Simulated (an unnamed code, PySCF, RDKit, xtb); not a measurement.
# Isomers of C2H6MgO2, a sample narrowed down, part 2 of 2

Which of a sample of isomers of C2H6MgO2 is the most stable in the gas at 298.15 K, and what are its properties? The sample is small against all isomers, and the most stable one of this formula need not be in it. One structure proposed beforehand is put among the starts (marked given), to see whether the search confirms or beats it.

xtb, the unnamed code and PySCF; isolated molecules.

## Step 12: c841 at CCSD(T)/def2-SVP

File input.yaml:

```yaml
basis:
  gaussian:
    orbitals: def2-SVP
crystal:
  periodic: [false, false, false]
  atoms:
    - {symbol: C, position_ang: [0.082639, -0.693618, 2.140932]}
    - {symbol: C, position_ang: [-0.101187, -0.212476, -0.152964]}
    - {symbol: Mg, position_ang: [-0.091357, 0.928948, -2.856851]}
    - {symbol: O, position_ang: [-0.281197, -1.063853, 0.818881]}
    - {symbol: O, position_ang: [-0.397069, -0.484529, -1.298272]}
    - {symbol: H, position_ang: [0.836356, -1.404654, 2.504270]}
    - {symbol: H, position_ang: [0.491652, 0.328139, 2.170715]}
    - {symbol: H, position_ang: [-0.811929, -0.752719, 2.774873]}
    - {symbol: H, position_ang: [-0.568875, 0.377595, -4.411685]}
    - {symbol: H, position_ang: [0.570432, 2.145215, -1.785094]}
    - {symbol: H, position_ang: [0.336035, 0.774852, 0.115796]}
correlation:
  method: ccsd_t
  frozen_orbitals: {Mg: 1, C: 1, H: 0, O: 1}
```

On the command line:

```console
$ dft run input.yaml --threads 2 --pin off --max-ram 5220MiB --events-out events.jsonl --progress --plain --runs-dir runs
```

Standard output (excerpt; [...] marks lines left out):

```text
Warning: RAYON_NUM_THREADS=2 ignored (pool sized by the plan → 2); use --threads N
Functional definition: HF
  name "HF"
[...]
1006 factors; integrals over basis functions are off by at most 1.3e-3 eV
[...]
mean field -11654.47424769 eV, -428.2940289162 hartree, gradient 8.5e-7 eV, S^2 0.000000; 0 other end points of the search recorded, 0 dependent functions left out
5 core orbitals not correlated: weight in the atoms' cores, before any rotation towards them, 1.000 or more for the frozen orbitals, at most 0.000 for the correlated occupied ones
reference -11654.47424769 eV, -428.2940289162 hartree; 18, 18 occupied and 81, 81 virtual orbitals, 1006 factors
second order -18.75279653 eV of doubles, -0.00000000 eV of singles
cycle   1  -19.17211510 eV  change   -4.2e-1 eV  update   1.2e-1
[...]
cycle   9  -19.91153341 eV  change   -2.8e-5 eV  update   2.5e-5
perturbative correction -0.56608256 eV, -0.0208031502 hartree
Total energy: -11674.95186366 eV, -429.0465674229 hartree
```

Run time: 8.4 s. Hardware: 2 threads of Intel Xeon Platinum 8375C at 2.90GHz (Ice Lake), shared host; peak memory 0.55 GiB.

## Step 13: Putting it together

Energies in kcal/mol from c547b; G adds the thermal terms to the CCSD(T)/def2-SVP + MP2/def2-TZVPP - MP2/def2-SVP energy.

```
label                   SMILES     spin  PBE0-D4/def2-SVP  HF/def2-SVP  MP2/def2-SVP  CCSD(T)/def2-SVP + MP2/def2-TZVPP - MP2/def2-SVP     G  share at equilibrium     T1
c547b             C[O][Mg][O]C  singlet               0.0          0.0           0.0                                               0.0   0.0               100.0 %  0.013
 c841  [CH3][O][CH][O][MgH2] ‡  singlet              51.4         54.1          56.5                                              54.5  50.4               < 0.1 %  0.014
 c742             C[O][Mg][O]C  triplet              67.1         70.3          95.3                                              82.2  80.8               < 0.1 %  0.053
```

‡ marks the bonded skeleton alone, with all bonds drawn single: no Lewis structure was assigned that passes a check against the bond lengths.

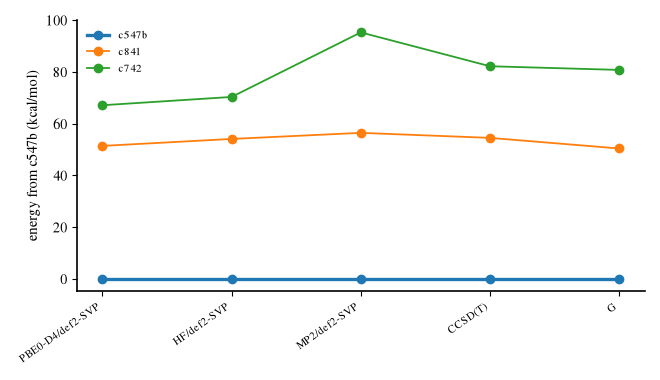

The finalists at each level, measured from c547b.

Lowest found: c547b, `C[O][Mg][O]C`, a singlet of point group D3h. Bond lengths: C1–O4 1.371 Å, Mg3–O4 1.768 Å, C2–O5 1.371 Å, Mg3–O5 1.768 Å, C1–H6 1.109 Å, C1–H7 1.109 Å, C1–H8 1.109 Å, C2–H9 1.109 Å, C2–H10 1.109 Å, C2–H11 1.109 Å. Some angles: C1–O4–Mg3 180.0°, O4–Mg3–O5 180.0°, C2–O5–Mg3 180.0°, O4–C1–H6 112.2°, O4–C1–H7 112.2°, O4–C1–H8 112.2°, O5–C2–H9 112.2°, O5–C2–H10 112.2°, O5–C2–H11 112.2°, H6–C1–H7 106.6°.

```xyz
11

C    -3.5651    1.9949   -0.2286
C     2.4260    0.3816    0.7350
Mg   -0.5698    1.1879    0.2536
O    -2.2569    1.6422   -0.0177
O     1.1174    0.7336    0.5250
H    -4.1927    1.1264   -0.5144
H    -3.6723    2.7435   -1.0398
H    -4.0308    2.4382    0.6750
H     2.5985   -0.7030    0.5810
H     3.1182    0.9124    0.0503
H     2.7621    0.6127    1.7663
```

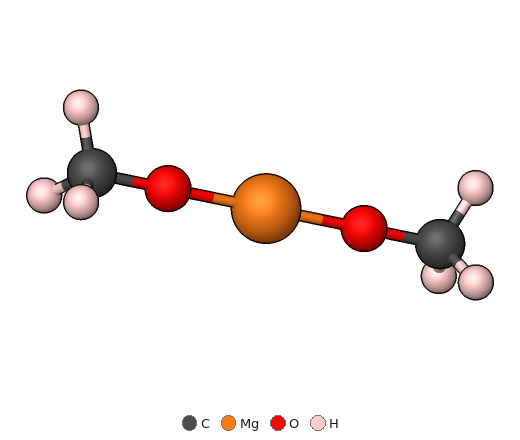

The lowest structure found, seen from a chosen angle (carbon dark grey, magnesium orange, oxygen red, hydrogen pink).

## Step 14: Density, orbitals and dipole (PBE0/def2-TZVPD)

File input.yaml:

```yaml
basis:
  gaussian:
    orbitals: def2-TZVPD
crystal:
  periodic: [false, false, false]
  atoms:
    - symbol: C
      position_ang: [-3.565115, 1.994935, -0.228644]
    - symbol: C
      position_ang: [2.425982, 0.381615, 0.735005]
    - symbol: Mg
      position_ang: [-0.569753, 1.187864, 0.253650]
    - symbol: O
      position_ang: [-2.256857, 1.642173, -0.017727]
    - symbol: O
      position_ang: [1.117382, 0.733626, 0.524951]
    - symbol: H
      position_ang: [-4.192709, 1.126407, -0.514366]
    - symbol: H
      position_ang: [-3.672338, 2.743547, -1.039781]
    - symbol: H
      position_ang: [-4.030827, 2.438179, 0.674957]
    - symbol: H
      position_ang: [2.598471, -0.703002, 0.581040]
    - symbol: H
      position_ang: [3.118238, 0.912431, 0.050266]
    - symbol: H
      position_ang: [2.762063, 0.612662, 1.766276]
hamiltonian:
  xc: pbe0
output: {forces: true, orbitals: {seedname: orbitals}}
```

On the command line:

```console
$ dft run input.yaml --threads 2 --pin off --max-ram 5220MiB --events-out events.jsonl --progress --plain --runs-dir runs
```

Standard output (excerpt; [...] marks lines left out):

```text
Warning: RAYON_NUM_THREADS=2 ignored (pool sized by the plan → 2); use --threads N
Functional definition: PBE0
  name "PBE0"
[...]
1330 factors; their error is unknown
[...]
mean field -11704.47505399 eV, -430.1315246560 hartree, gradient 1.1e-5 eV, S^2 0.000000; 0 other end points of the search recorded, 0 dependent functions left out
[...]
reference -11704.47509726 eV, -430.1315262461 hartree; 23, 23 occupied and 220, 220 virtual orbitals, 1330 factors
[...]
Atom 6 at    -3.672338     2.743547    -1.039781 Å, force     0.062438    -0.180265     0.190574 eV/Å
Atom 7 at    -4.030827     2.438179     0.674957 Å, force     0.143157    -0.109852    -0.199523 eV/Å
Atom 8 at     2.598471    -0.703002     0.581040 Å, force    -0.076715     0.256451     0.030231 eV/Å
Atom 9 at     3.118238     0.912431     0.050266 Å, force    -0.194872    -0.110164     0.148975 eV/Å
Atom 10 at     2.762063     0.612662     1.766276 Å, force    -0.113840    -0.043846    -0.240081 eV/Å
Dipole moment:     0.000013     0.000026    -0.000034 e Å
```

Run time: 6 s. Hardware: 2 threads of Intel Xeon Platinum 8375C at 2.90GHz (Ice Lake), shared host; peak memory 0.65 GiB.

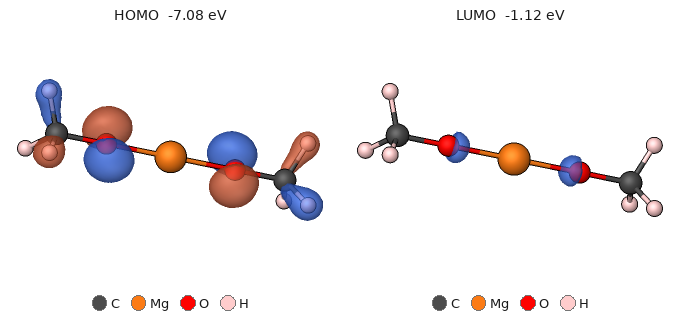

Frontier orbitals of this run, surfaces at ±0.2 Å^-3/2.

## Step 15: Frequencies after a tight-binding relaxation (GFN2-xTB)

File start.xyz:

```xyz
11
c547b
C     -3.565115     1.994935    -0.228644
C      2.425982     0.381615     0.735005
Mg    -0.569753     1.187864     0.253650
O     -2.256857     1.642173    -0.017727
O      1.117382     0.733626     0.524951
H     -4.192709     1.126407    -0.514366
H     -3.672338     2.743547    -1.039781
H     -4.030827     2.438179     0.674957
H      2.598471    -0.703002     0.581040
H      3.118238     0.912431     0.050266
H      2.762063     0.612662     1.766276
```

On the command line:

```console
$ xtb start.xyz --gfn 2 --ohess tight
```

Standard output (excerpt; [...] marks lines left out):

```text
[...]
         ::                     SUMMARY                     ::
         :::::::::::::::::::::::::::::::::::::::::::::::::::::
         :: total energy             -16.023343610446 Eh    ::
         :: gradient norm              0.000273708185 Eh/a0 ::
         :: HOMO-LUMO gap              1.946579348314 eV    ::
         ::.................................................::
         :: SCC energy               -16.150762742074 Eh    ::
         :: -> isotropic ES            0.128436502553 Eh    ::
         :: -> anisotropic ES          0.007326785703 Eh    ::
         :: -> anisotropic XC          0.000665732150 Eh    ::
         :: -> dispersion             -0.004670361290 Eh    ::
         :: repulsion energy           0.127419131628 Eh    ::
         :: add. restraining           0.000000000000 Eh    ::
         :: total charge              -0.000000000000 e     ::
         :::::::::::::::::::::::::::::::::::::::::::::::::::::
[...]
          | TOTAL ENERGY              -16.023343610444 Eh   |
          | TOTAL ENTHALPY            -15.935290578227 Eh   |
          | TOTAL FREE ENERGY         -15.978277205359 Eh   |
          | GRADIENT NORM               0.000273715200 Eh/α |
[...]
```

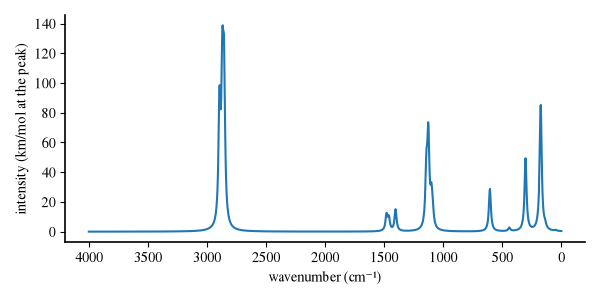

Harmonic infrared spectrum, unscaled, lines broadened by 10 cm⁻¹.

## Step 16: Electronic excitations (TD-CAM-B3LYP/def2-SVPD)

An in-house driver calls PySCF's response routines at TD-CAM-B3LYP/def2-SVPD; it has no typed input.

Standard output:

```text
coarse grid: 9688 points
cycle   1  E = -429.7915403627  dE =  3.857e-01  |g| = 1.070e+00  |ddm| = 4.366e+00
cycle   2  E = -429.4532855967  dE =  3.383e-01  |g| = 1.721e+00  |ddm| = 1.746e+00
cycle   3  E = -430.0189792592  dE = -5.657e-01  |g| = 4.247e-02  |ddm| = 1.047e+00
cycle   4  E = -430.0194912611  dE = -5.120e-04  |g| = 1.806e-02  |ddm| = 9.711e-02
cycle   5  E = -430.0195642016  dE = -7.294e-05  |g| = 4.982e-03  |ddm| = 2.820e-02
cycle   6  E = -430.0195709580  dE = -6.756e-06  |g| = 8.725e-04  |ddm| = 8.712e-03
final grid: 88600 points
cycle   7  E = -430.0869072456  dE = -2.370e-05  |g| = 1.967e-03  |ddm| = 4.018e-02
cycle   8  E = -430.0869074726  dE = -2.270e-07  |g| = 1.809e-03  |ddm| = 6.104e-03
cycle   9  E = -430.0869081022  dE = -6.296e-07  |g| = 3.521e-04  |ddm| = 1.654e-03
cycle  10  E = -430.0869081183  dE = -1.605e-08  |g| = 1.878e-04  |ddm| = 3.946e-04
cycle  11  E = -430.0869081261  dE = -7.813e-09  |g| = 1.237e-05  |ddm| = 1.902e-04
cycle  12  E = -430.0869081261  dE = -5.093e-11  |g| = 2.775e-06  |ddm| = 2.544e-05
converged SCF energy = -430.0869081261

Static polarisability (au): isotropic 54.192, principal 46.943 46.945 68.689

Singlet excitations
state   eV       nm        f      main configurations
  1   4.9002    253.0   0.00000   H->L 0.94
  2   4.9004    253.0   0.00000   H-1->L 0.94
  3   5.1820    239.3   0.04159   H-2->L 0.94
  4   5.1822    239.3   0.04158   H-3->L 0.94
  5   6.5115    190.4   0.00000   H-1->L+1 0.31, H->L+2 0.30, H->L+1 0.14
  6   6.5116    190.4   0.00000   H->L+1 0.31, H-1->L+2 0.30, H->L+2 0.15
  7   6.5147    190.3   0.00000   H-1->L+1 0.40, H->L+2 0.39
  8   6.6888    185.4   0.00000   H-2->L+2 0.40, H-3->L+1 0.39

Triplet excitations (Tamm-Dancoff, eV): 4.7028 4.7030 4.8968
```

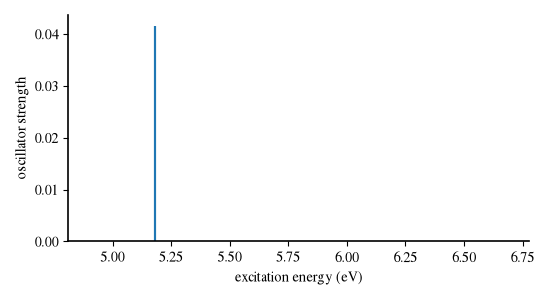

Vertical excitations as sticks.

The roots found:

```
excited state  energy (eV)  strength
            1        4.900    0.0000
            2        4.900    0.0000
            3        5.182    0.0416
            4        5.182    0.0416
            5        6.511    0.0000
            6        6.512    0.0000
            7        6.515    0.0000
            8        6.689    0.0000
```

## Step 17: NMR shieldings (GIAO PBE0/pcSseg-1)

An in-house driver calls PySCF's response routines at GIAO PBE0/pcSseg-1; it has no typed input.

Standard output:

```text
coarse grid: 9688 points
cycle   1  E = -429.6981630050  dE =  4.143e-01  |g| = 1.136e+00  |ddm| = 2.956e+00
cycle   2  E = -429.2031621252  dE =  4.950e-01  |g| = 1.953e+00  |ddm| = 2.097e+00
cycle   3  E = -429.9372670876  dE = -7.341e-01  |g| = 6.948e-02  |ddm| = 1.464e+00
cycle   4  E = -429.9381570449  dE = -8.900e-04  |g| = 1.494e-02  |ddm| = 4.739e-02
cycle   5  E = -429.9381962403  dE = -3.920e-05  |g| = 6.092e-03  |ddm| = 1.307e-02
cycle   6  E = -429.9382049818  dE = -8.741e-06  |g| = 8.030e-04  |ddm| = 4.302e-03
final grid: 88600 points
cycle   7  E = -429.9883937027  dE = -1.449e-05  |g| = 1.112e-02  |ddm| = 1.355e-02
cycle   8  E = -429.9883733448  dE =  2.036e-05  |g| = 1.558e-02  |ddm| = 1.289e-02
cycle   9  E = -429.9884152776  dE = -4.193e-05  |g| = 1.367e-03  |ddm| = 8.095e-03
cycle  10  E = -429.9884156462  dE = -3.687e-07  |g| = 1.657e-04  |ddm| = 9.889e-04
cycle  11  E = -429.9884156520  dE = -5.822e-09  |g| = 2.839e-05  |ddm| = 1.283e-04
cycle  12  E = -429.9884156522  dE = -1.385e-10  |g| = 4.153e-06  |ddm| = 1.877e-05
converged SCF energy = -429.9884156522

GIAO shielding tensors (ppm)
atom      isotropic    diamagn.    paramagn.     s11        s22        s33       span
  0 C      128.840     232.724    -103.884    101.734    101.740    183.047     81.313
  1 C      128.841     236.271    -107.429    101.735    101.741    183.048     81.314
  2 Mg     551.400     711.143    -159.744    473.675    473.675    706.849    233.174
  3 O      392.927     412.068     -19.141    358.240    410.253    410.287     52.047
  4 O      392.924     407.733     -14.809    358.242    410.260    410.270     52.028
  5 H       27.370      27.268       0.102     23.075     24.919     34.117     11.041
  6 H       27.371      26.309       1.062     23.078     24.919     34.116     11.038
  7 H       27.370      26.131       1.239     23.076     24.919     34.117     11.040
  8 H       27.370      28.336      -0.965     23.076     24.918     34.117     11.041
  9 H       27.371      27.381      -0.010     23.077     24.919     34.116     11.039
 10 H       27.370      27.198       0.172     23.076     24.918     34.117     11.041
```

Isotropic shieldings, averaged over atoms that the bond graph makes equivalent (absolute, not shifts):

```
                   atoms  shielding (ppm)
                  C1, C2            128.8
                     Mg3            551.4
                  O4, O5            392.9
H6, H7, H8, H9, H10, H11            27.37
```

## Step 18: The cation at the same geometry (PBE0/def2-TZVPD)

File input.yaml:

```yaml
crystal:
  periodic: [false, false, false]
  atoms:
    - {symbol: C, position_ang: [-3.565115, 1.994935, -0.228644]}
    - {symbol: C, position_ang: [2.425982, 0.381615, 0.735005]}
    - {symbol: Mg, position_ang: [-0.569753, 1.187864, 0.253650]}
    - {symbol: O, position_ang: [-2.256857, 1.642173, -0.017727]}
    - {symbol: O, position_ang: [1.117382, 0.733626, 0.524951]}
    - {symbol: H, position_ang: [-4.192709, 1.126407, -0.514366]}
    - {symbol: H, position_ang: [-3.672338, 2.743547, -1.039781]}
    - {symbol: H, position_ang: [-4.030827, 2.438179, 0.674957]}
    - {symbol: H, position_ang: [2.598471, -0.703002, 0.581040]}
    - {symbol: H, position_ang: [3.118238, 0.912431, 0.050266]}
    - {symbol: H, position_ang: [2.762063, 0.612662, 1.766276]}
basis:
  gaussian: {orbitals: def2-TZVPD}
total_charge: 1
magnetization: {spin_polarized: true, initial_magnetization: 1}
hamiltonian: {xc: pbe0}
```

On the command line:

```console
$ dft run input.yaml --threads 2 --pin off --max-ram 5220MiB --events-out events.jsonl --progress --plain --runs-dir runs
```

Standard output (excerpt; [...] marks lines left out):

```text
Warning: RAYON_NUM_THREADS=2 ignored (pool sized by the plan → 2); use --threads N
Functional definition: PBE0
  name "PBE0"
[...]
1330 factors; their error is unknown
[...]
mean field -11695.56229627 eV, -429.8039868512 hartree, gradient 8.8e-6 eV, S^2 0.760905; 4 other end points of the search recorded, 0 dependent functions left out
reference -11695.56233857 eV, -429.8039884057 hartree; 23, 22 occupied and 220, 221 virtual orbitals, 1330 factors
Total energy: -11695.56233857 eV, -429.8039884057 hartree
```

Run time: 2.3 min. Hardware: 2 threads of Intel Xeon Platinum 8375C at 2.90GHz (Ice Lake), shared host; peak memory 1.1 GiB.

Difference from the parent: 8.91 eV.

## Step 19: The anion at the same geometry (PBE0/def2-TZVPD)

Changes to input.yaml since step 18:

```diff
@@ -16,4 +16,5 @@
   gaussian: {orbitals: def2-TZVPD}
-total_charge: 1
+total_charge: -1
 magnetization: {spin_polarized: true, initial_magnetization: 1}
 hamiltonian: {xc: pbe0}
+scf: {lower_state_search: "off"}
```

On the command line:

```console
$ dft run input.yaml --threads 2 --pin off --max-ram 5220MiB --events-out events.jsonl --progress --plain --runs-dir runs
```

Standard output (excerpt; [...] marks lines left out):

```text
Warning: RAYON_NUM_THREADS=2 ignored (pool sized by the plan → 2); use --threads N
Functional definition: PBE0
  name "PBE0"
[...]
1330 factors; their error is unknown
[...]
mean field -11704.42297537 eV, -430.1296108019 hartree, gradient 8.6e-6 eV, S^2 0.751610; 0 other end points of the search recorded, 0 dependent functions left out
reference -11704.42302104 eV, -430.1296124805 hartree; 24, 23 occupied and 219, 220 virtual orbitals, 1330 factors
Total energy: -11704.42302104 eV, -430.1296124805 hartree
Checks for a lower state left out: stability, starts, cluster_reference, orbital_swaps, neighbouring_geometries, increment
```

It took 5.7 s on 2 threads of Intel Xeon Platinum 8375C at 2.90GHz (Ice Lake), shared host; peak memory 0.71 GiB.

Parent less the species with the added electron: -0.05 eV. The extra electron isn't bound at this geometry, so the number measures the basis, not the molecule.

## Step 20: The triplet at the same geometry (PBE0/def2-TZVPD)

File input.yaml:

```yaml
crystal:
  periodic: [false, false, false]
  atoms:
    - symbol: C
      position_ang: [-3.565115, 1.994935, -0.228644]
    - symbol: C
      position_ang: [2.425982, 0.381615, 0.735005]
    - symbol: Mg
      position_ang: [-0.569753, 1.187864, 0.253650]
    - symbol: O
      position_ang: [-2.256857, 1.642173, -0.017727]
    - symbol: O
      position_ang: [1.117382, 0.733626, 0.524951]
    - symbol: H
      position_ang: [-4.192709, 1.126407, -0.514366]
    - symbol: H
      position_ang: [-3.672338, 2.743547, -1.039781]
    - symbol: H
      position_ang: [-4.030827, 2.438179, 0.674957]
    - symbol: H
      position_ang: [2.598471, -0.703002, 0.581040]
    - symbol: H
      position_ang: [3.118238, 0.912431, 0.050266]
    - symbol: H
      position_ang: [2.762063, 0.612662, 1.766276]
basis:
  gaussian: {orbitals: def2-TZVPD}
magnetization: {spin_polarized: true, initial_magnetization: 2}
hamiltonian: {xc: {name: PBE0}}
```

On the command line:

```console
$ dft run input.yaml --threads 2 --pin off --max-ram 5220MiB --events-out events.jsonl --progress --plain --runs-dir runs
```

Standard output (excerpt; [...] marks lines left out):

```text
Warning: RAYON_NUM_THREADS=2 ignored (pool sized by the plan → 2); use --threads N
Functional definition: PBE0
  name "PBE0"
[...]
1330 factors; their error is unknown
[...]
mean field -11700.11562952 eV, -429.9713187617 hartree, gradient 1.6e-6 eV, S^2 2.008850; 6 other end points of the search recorded, 0 dependent functions left out
reference -11700.11568032 eV, -429.9713206283 hartree; 24, 22 occupied and 219, 221 virtual orbitals, 1330 factors
Total energy: -11700.11568032 eV, -429.9713206283 hartree
```

Wall time 2.7 min (2 threads of Intel Xeon Platinum 8375C at 2.90GHz (Ice Lake), shared host); peak memory 1.1 GiB.

It lies 4.36 eV above the singlet.

## Step 21: Summary of results

This closing draws on all 2 parts.

| quantity | value |
| --- | --- |
| lowest structure found | C[O][Mg][O]C, singlet, D3h |
| next finalist | [CH3][O][CH][O][MgH2] ‡, singlet, 50.4 kcal/mol higher in G |
| share at equilibrium, among the finalists | 100.0 % |
| funnel | 6 starts, 4 minima at GFN2-xTB, 5 screening runs, 3 relaxed, 3 ranked |
| harmonic wavenumbers, lowest and highest (PBE0-D4/def2-SVP) | 10 and 3037 cm⁻¹ |
| rotational constants, same geometry | 2.645, 0.04047 cm⁻¹ |
| dipole moment (PBE0/def2-TZVPD) | 0.00 D |
| HOMO energy (PBE0/def2-TZVPD) | -7.08 eV |
| LUMO energy (PBE0/def2-TZVPD) | -1.12 eV |
| HOMO–LUMO gap (PBE0/def2-TZVPD) | 5.96 eV |
| lowest excitation (TD-CAM-B3LYP/def2-SVPD) | 4.90 eV (f = 0.000) |
| lowest triplet excitation, same level, Tamm-Dancoff | 4.70 eV |
| vertical ionisation energy | 8.91 eV |
| vertical electron affinity | -0.05 eV (unbound: the value depends on the basis) |
| vertical triplet less singlet | +4.36 eV |

The lowest structure found is `C[O][Mg][O]C`. Among the finalists first place is clear (50.4 kcal/mol); structures outside the list aren't covered. PBE0-D4/def2-SVP, HF/def2-SVP and MP2/def2-SVP already put its bonding pattern lowest among the structures in one piece. A large T1 diagnostic among the finalists warns that one reference determinant may not suffice. It concerns: the finalist C[O][Mg][O]C (triplet). The structure proposed beforehand is the winner. The search is not exhaustive (a finite list of starts, one conformer a finalist), so a lower isomer can't be ruled out. Only 1 drawn pattern was tried, so whole families of isomers are missing, and the result ranks this sample alone. Bonds to the alkali or alkaline-earth atom are largely ionic, and its place along soft bends is ill-defined. The lowest isomer need not be the one that is made and kept in a bottle, which depends on barriers.

‡ marks the bonded skeleton alone, with all bonds drawn single: no Lewis structure was assigned that passes a check against the bond lengths.
